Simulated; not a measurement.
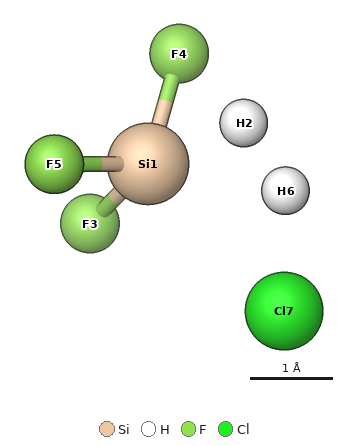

Fig. 1: The starting structure (ball-and-stick view, seen at a tilt; atoms are numbered from 1 in the order of the input).

SiH$_{2}$ClF$_{3}$: geometry relaxation

The run: geometry relaxation of SiH$_{2}$ClF$_{3}$. Method and program: RKS PBE0-D4/def2-mTZVP.

The input holds or restrains some coordinates. It belongs to a series of runs on one base structure; here: pulled along the bonds that form and break, towards end B. Figures and captions count atoms from 1; the log counts them from 0 in places.

**Input**
```yaml
crystal:
  periodic: [false, false, false]
  atoms:
    - { symbol: Si, position_ang: [-0.4222, -0.1714, -0.3145] }
    - { symbol: H, position_ang: [0.1191, 0.4198, 1.3815] }
    - { symbol: F, position_ang: [-0.4937, -0.544, -1.8532] }
    - { symbol: F, position_ang: [-1.5077, 0.9786, -0.2879] }
    - { symbol: F, position_ang: [-0.7517, -1.5631, 0.3528] }
    - { symbol: H, position_ang: [1.0459, 0.5426, 1.0895] }
    - { symbol: Cl, position_ang: [2.0103, 0.3375, -0.3682] }
basis:
  gaussian: { orbitals: def2-mTZVP }
hamiltonian:
  xc: pbe0
  dispersion: d4
relax:
  f_tol: 0.15
  max_steps: 25
  restrain:
    - { distance: [0, 6], at: 2.13, k: 30.0 }
    - { distance: [5, 1], at: 0.62, k: 30.0 }
    - { distance: [0, 1], at: 2.72, k: 30.0 }
    - { distance: [5, 6], at: 2.63, k: 30.0 }
```

Run on 2 threads of Intel Xeon (Sapphire Rapids), 16 GiB of memory available, shared host.

Run as:
```bash
dft run input.yaml --threads 2 --pin off --max-ram 3072MiB --backend cpu --events-out ev --progress --plain --runs-dir out
```

**Output**
```
The last accepted step is kept in [file] (removed where the run ends without a failure and the disk answers)
Engine: dft, x86_64-unknown-linux-gnu
Functional definition: PBE0
  parameter a = 0.25
  parameter kappa = 0.804
  parameter beta = 0.06672455060314922
  exchange = (1 - a)*pbe_x(kappa = kappa, mu = beta*pi^2/3) + a*exact_x
  correlation = pbe_c(beta = beta)
985 factors; integrals over basis functions are off by at most 8.0e-4 eV
mean field evaluation 1: about -28571.3220 eV, gradient 5.3e1 eV
mean field evaluation 2: about -28566.4081 eV, gradient 8.1e1 eV
mean field evaluation 4: about -28575.1567 eV, gradient 1.7e0 eV
mean field evaluation 8: about -28575.1889 eV, gradient 8.3e-2 eV
mean field evaluation 16: about -28575.1889 eV, gradient 4.3e-5 eV
mean field -28575.18891238 eV, -1050.1188235711 hartree, gradient 4.3e-5 eV, S^2 0.000000; 0 other end points of the search recorded, 0 dependent functions left out
the calculation of the forces begins
reference -28575.18893744 eV, -1050.1188244921 hartree; 30, 30 occupied and 77, 77 virtual orbitals, 985 factors
relax step   1: F+E_penalty+E_count = -28575.32909809 eV  Δ(F+E_penalty+E_count) = +0.000e0 eV  max|allowed force component| = 2.028e0 eV/Å  E_restraint = 25.88202127 eV  max|allowed force component, restraints' pulls added| = 2.654e1 eV/Å  Δτ_max = 0.0000 Å  (27 SCF iters, accepted)
  distance Si 0 - Cl 6 = 2.4857 Å
  distance H 5 - H 1 = 0.9794 Å
  distance Si 0 - H 1 = 1.8759 Å
  distance H 5 - Cl 6 = 1.7598 Å
these checks for a lower state are left out or cut short: starts, cluster_reference, orbital_swaps, neighbouring_geometries, increment
985 factors; integrals over basis functions are off by at most 1.3e-3 eV
mean field -28575.93115855 eV, -1050.1461006148 hartree, gradient 9.7e-6 eV, S^2 0.000000; 0 other end points of the search recorded, 0 dependent functions left out
the calculation of the forces begins
reference -28575.93118360 eV, -1050.1461015354 hartree; 30, 30 occupied and 77, 77 virtual orbitals, 985 factors
relax step   2: F+E_penalty+E_count = -28576.06206531 eV  Δ(F+E_penalty+E_count) = -7.330e-1 eV  max|allowed force component| = 2.584e0 eV/Å  E_restraint = 11.72734473 eV  max|allowed force component, restraints' pulls added| = 1.669e1 eV/Å  Δτ_max = 0.1949 Å  (35 SCF iters, accepted)
  distance Si 0 - Cl 6 = 2.4294 Å
  distance H 5 - H 1 = 0.7702 Å
  distance Si 0 - H 1 = 2.1353 Å
  distance H 5 - Cl 6 = 2.0575 Å
these checks for a lower state are left out or cut short: starts, cluster_reference, orbital_swaps, neighbouring_geometries, increment
985 factors; integrals over basis functions are off by at most 2.6e-3 eV
mean field evaluation 32: about -28576.3315 eV, gradient 1.8e-5 eV
mean field -28576.33152015 eV, -1050.1608136324 hartree, gradient 1.8e-5 eV, S^2 0.000000; 0 other end points of the search recorded, 0 dependent functions left out
the calculation of the forces begins
reference -28576.33154542 eV, -1050.1608145611 hartree; 30, 30 occupied and 77, 77 virtual orbitals, 985 factors
relax step   3: F+E_penalty+E_count = -28576.46261230 eV  Δ(F+E_penalty+E_count) = -4.005e-1 eV  max|allowed force component| = 4.178e0 eV/Å  E_restraint = 3.11291565 eV  max|allowed force component, restraints' pulls added| = 1.053e1 eV/Å  Δτ_max = 0.1946 Å  (30 SCF iters, accepted)
  distance Si 0 - Cl 6 = 2.3025 Å
  distance H 5 - H 1 = 0.6538 Å
  distance Si 0 - H 1 = 2.4055 Å
  distance H 5 - Cl 6 = 2.3513 Å
these checks for a lower state are left out or cut short: starts, cluster_reference, orbital_swaps, neighbouring_geometries, increment
986 factors; integrals over basis functions are off by at most 6.8e-4 eV
mean field -28577.18518124 eV, -1050.1921850989 hartree, gradient 1.1e-5 eV, S^2 0.000000; 0 other end points of the search recorded, 0 dependent functions left out
the calculation of the forces begins
reference -28577.18520678 eV, -1050.1921860374 hartree; 30, 30 occupied and 77, 77 virtual orbitals, 986 factors
relax step   4: F+E_penalty+E_count = -28577.31667951 eV  Δ(F+E_penalty+E_count) = -8.541e-1 eV  max|allowed force component| = 4.260e0 eV/Å  E_restraint = 0.05500936 eV  max|allowed force component, restraints' pulls added| = 3.265e0 eV/Å  Δτ_max = 0.1977 Å  (28 SCF iters, accepted)
  distance Si 0 - Cl 6 = 2.1158 Å
  distance H 5 - H 1 = 0.6493 Å
  distance Si 0 - H 1 = 2.6840 Å
  distance H 5 - Cl 6 = 2.5938 Å
these checks for a lower state are left out or cut short: starts, cluster_reference, orbital_swaps, neighbouring_geometries, increment
985 factors; integrals over basis functions are off by at most 2.2e-3 eV
mean field -28577.71030640 eV, -1050.2114830925 hartree, gradient 8.7e-6 eV, S^2 0.000000; 0 other end points of the search recorded, 0 dependent functions left out
the calculation of the forces begins
reference -28577.71033202 eV, -1050.2114840338 hartree; 30, 30 occupied and 77, 77 virtual orbitals, 985 factors
relax step   5: F+E_penalty+E_count = -28577.84267145 eV  Δ(F+E_penalty+E_count) = -5.260e-1 eV  max|allowed force component| = 1.461e0 eV/Å  E_restraint = 0.13879622 eV  max|allowed force component, restraints' pulls added| = 6.531e-1 eV/Å  Δτ_max = 0.2000 Å  (28 SCF iters, accepted)
  distance Si 0 - Cl 6 = 2.0781 Å
  distance H 5 - H 1 = 0.7005 Å
  distance Si 0 - H 1 = 2.7274 Å
  distance H 5 - Cl 6 = 2.6351 Å
these checks for a lower state are left out or cut short: starts, cluster_reference, orbital_swaps, neighbouring_geometries, increment
985 factors; integrals over basis functions are off by at most 2.3e-3 eV
mean field -28577.70628692 eV, -1050.2113353791 hartree, gradient 1.7e-5 eV, S^2 0.000000; 0 other end points of the search recorded, 0 dependent functions left out
the calculation of the forces begins
reference -28577.70631244 eV, -1050.2113363171 hartree; 30, 30 occupied and 77, 77 virtual orbitals, 985 factors
relax step   6: F+E_penalty+E_count = -28577.83836999 eV  Δ(F+E_penalty+E_count) = +4.301e-3 eV  max|allowed force component| = 1.932e0 eV/Å  E_restraint = 0.11113053 eV  max|allowed force component, restraints' pulls added| = 1.164e-1 eV/Å  Δτ_max = 0.0600 Å  (28 SCF iters, accepted)
  distance Si 0 - Cl 6 = 2.0849 Å
  distance H 5 - H 1 = 0.6926 Å
  distance Si 0 - H 1 = 2.7271 Å
  distance H 5 - Cl 6 = 2.6371 Å
985 factors; integrals over basis functions are off by at most 2.3e-3 eV
mean field evaluation 64: about -28577.7063 eV, gradient 1.2e-2 eV
```

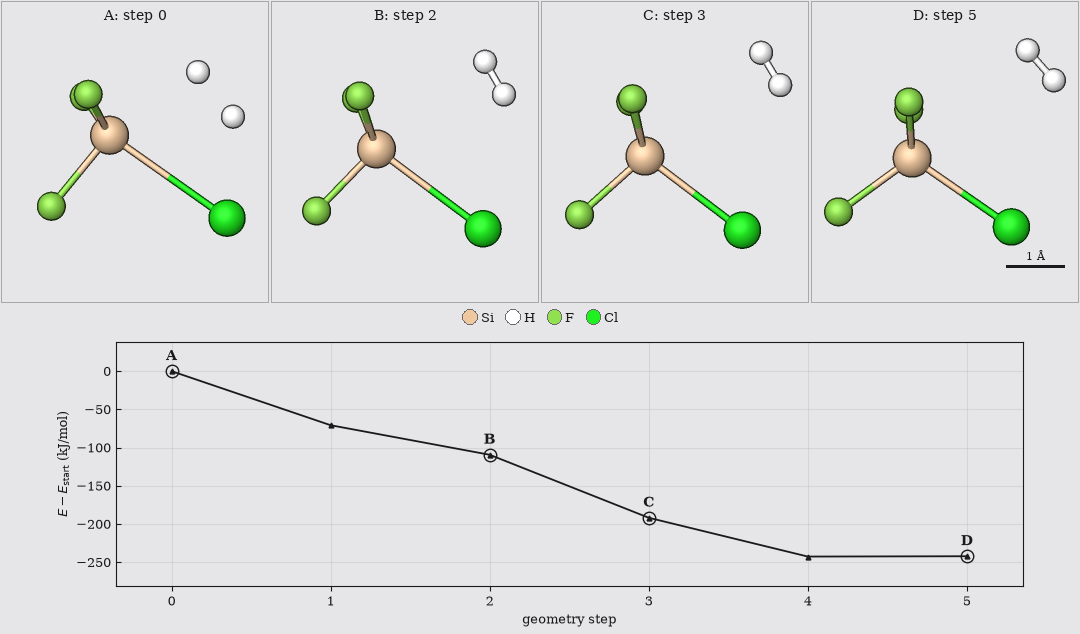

Fig. 2: Frames of the restrained relaxation (ball-and-stick view, seen at a tilt) above the curves, on which the letters mark them (the first geometry is step 0 here and step 1 in the log).

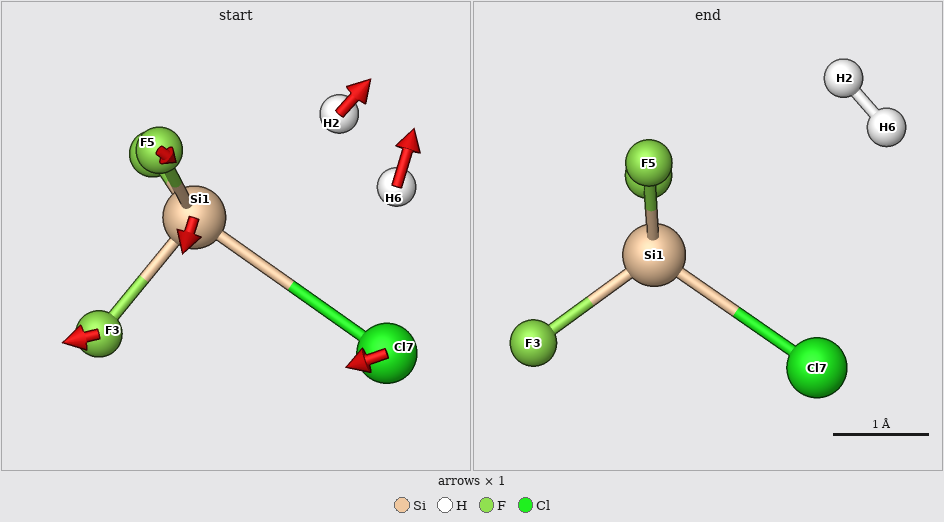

Fig. 3: Before (left) and after (right) the restrained relaxation, at one scale (ball-and-stick view, seen at a tilt). The red arrows give the displacements, at true length. The atom that moves furthest after the best rigid fit is H6 (0.66 Å). Largest moves by element: H 0.66 Å, Cl 0.47 Å, Si 0.42 Å, F 0.41 Å. Among the contacts that change: Si1–Cl7 2.486 → 2.085 Å, H2–H6 0.979 → 0.693 Å, Si1–F3 1.585 → 1.574 Å. New bonds form: H2–H6 (0.98 → 0.69 Å). Among the angles that change: F3–Si1–Cl7 94.1° → 109.1°, F4–Si1–Cl7 121.5° → 111.0°, F4–Si1–F5 119.4° → 109.5°. After 5 geometry steps the energy has fallen by 242.1 kJ/mol. The largest force component goes from 2 to 1.9 eV/Å. (Atoms are counted from 1 in the order of the input.)

```
mean field -28577.70628692 eV, -1050.2113353791 hartree, gradient 1.7e-5 eV, S^2 0.000000; 1 other end points of the search recorded, 0 dependent functions left out
the calculation of the forces begins
reference -28577.70631244 eV, -1050.2113363171 hartree; 30, 30 occupied and 77, 77 virtual orbitals, 985 factors
Total energy: -28577.83839551 eV, -1050.2161902805 hartree
Atom 0 at    -0.282148    -0.247036    -0.703287 Å, force     1.161045     0.232233    -0.261786 eV/Å
Atom 1 at     0.175475     0.460453     1.890335 Å, force    -1.931825    -0.607160     0.842409 eV/Å
Atom 2 at    -0.710103    -0.744578    -2.133417 Å, force     0.047848     0.011618     0.046501 eV/Å
Atom 3 at    -1.167873     0.998772    -0.338443 Å, force     0.053827    -0.014085     0.008890 eV/Å
Atom 4 at    -0.558512    -1.406223     0.322061 Å, force     0.034176     0.030050    -0.041182 eV/Å
Atom 5 at     0.802922     0.679874     1.695705 Å, force     1.889277     0.714965    -0.404633 eV/Å
Atom 6 at     1.740239     0.258738    -0.732954 Å, force    -1.254349    -0.367622    -0.190199 eV/Å
Dipole moment:     0.053884     0.023661     0.046840 e Å
```

**Trajectory as extended XYZ (Å, eV, eV/Å), 6 frames, from step=1 to step=6**
```
7
Properties=species:S:1:pos:R:3:forces:R:3 step=1 energy=-28575.32910
Si   -0.4222   -0.1714   -0.3145    1.7893   0.1593  -0.6913
H     0.1191    0.4198    1.3815    1.0653   0.2341  -0.1578
F    -0.4937   -0.5440   -1.8532    0.3192   0.0334   0.0166
F    -1.5077    0.9786   -0.2879    0.3645  -0.0503   0.5928
F    -0.7517   -1.5631    0.3528    0.0869   0.3890   0.3475
H     1.0459    0.5426    1.0895   -2.0279  -0.3728   0.2814
Cl    2.0103    0.3375   -0.3682   -1.5974  -0.3926  -0.3891
7
Properties=species:S:1:pos:R:3:forces:R:3 step=2 energy=-28576.06206
Si   -0.3858   -0.1909   -0.4114    2.0343   0.4496   0.2777
H     0.2056    0.4800    1.5276   -0.1983   0.1205   0.5380
F    -0.4969   -0.5566   -1.8981   -0.1190  -0.4908  -1.7811
F    -1.4870    0.9687   -0.2912    1.1723  -0.7007   0.7300
F    -0.7411   -1.5516    0.3428    0.3473   1.2169   0.1382
H     0.9128    0.5538    1.2314   -0.6530  -0.0021   0.5002
Cl    1.9925    0.2966   -0.5011   -2.5836  -0.5933  -0.4030
7
Properties=species:S:1:pos:R:3:forces:R:3 step=3 energy=-28576.46261
Si   -0.3226   -0.2120   -0.5329    1.1776   1.0606   3.5314
H     0.2419    0.5317    1.6840   -4.1780  -0.2901   2.2686
F    -0.5092   -0.5764   -1.9634   -0.6365  -1.1408  -4.1082
F    -1.4478    0.9474   -0.2836    1.8783  -1.1805   0.2357
F    -0.7247   -1.5203    0.3354    0.7398   1.6164  -0.5260
H     0.8308    0.5849    1.4051    3.8635   0.4222  -1.5722
Cl    1.9315    0.2446   -0.6446   -2.8447  -0.4878   0.1706
7
Properties=species:S:1:pos:R:3:forces:R:3 step=4 energy=-28577.31668
Si   -0.2665   -0.2363   -0.6457    0.0219   0.6931   2.5969
H     0.2253    0.5792    1.8636   -4.2602  -0.3508   2.1034
F    -0.5605   -0.6223   -2.0827   -0.7000  -0.7926  -2.4726
F    -1.3460    0.9254   -0.2818    1.6594  -0.9306  -0.1962
F    -0.6689   -1.4717    0.3118    0.7615   1.1198  -0.7176
H     0.8142    0.6344    1.5958    4.1912   0.4435  -1.7132
Cl    1.8025    0.1913   -0.7610   -1.6738  -0.1825   0.3994
7
Properties=species:S:1:pos:R:3:forces:R:3 step=5 energy=-28577.84267
Si   -0.3007   -0.2536   -0.7095    1.3326   0.6692   0.4238
H     0.1975    0.4046    1.8900   -1.4607  -0.7094   0.7738
F    -0.6802   -0.7305   -2.1474   -0.2663  -0.2152  -0.2229
F    -1.1741    1.0112   -0.3373    0.1633  -0.3898  -0.1389
F    -0.5473   -1.3915    0.3542   -0.1231   0.0954  -0.3338
H     0.7863    0.7228    1.6832    1.4239   0.8339  -0.3088
Cl    1.7186    0.2370   -0.7331   -1.0696  -0.2841  -0.1933
7
Properties=species:S:1:pos:R:3:forces:R:3 step=6 energy=-28577.83837
Si   -0.2821   -0.2470   -0.7033    1.1610   0.2322  -0.2618
H     0.1755    0.4605    1.8903   -1.9318  -0.6072   0.8424
F    -0.7101   -0.7446   -2.1334    0.0478   0.0116   0.0465
F    -1.1679    0.9988   -0.3384    0.0538  -0.0141   0.0089
F    -0.5585   -1.4062    0.3221    0.0342   0.0301  -0.0412
H     0.8029    0.6799    1.6957    1.8893   0.7150  -0.4046
Cl    1.7402    0.2587   -0.7330   -1.2543  -0.3676  -0.1902
```

**Summary**

| quantity | value |
| --- | --- |
| outcome | converged under the restraints of the input |
| total energy | −28577.8384 eV |
| mean-field energy | −28577.7063 eV |
| largest force (length of the vector) at the end, held atoms and coordinates included | 2.193 eV/Å |
| wall time | 15 s (CPU time 28 s) |
| peak memory | 0.24 GiB |
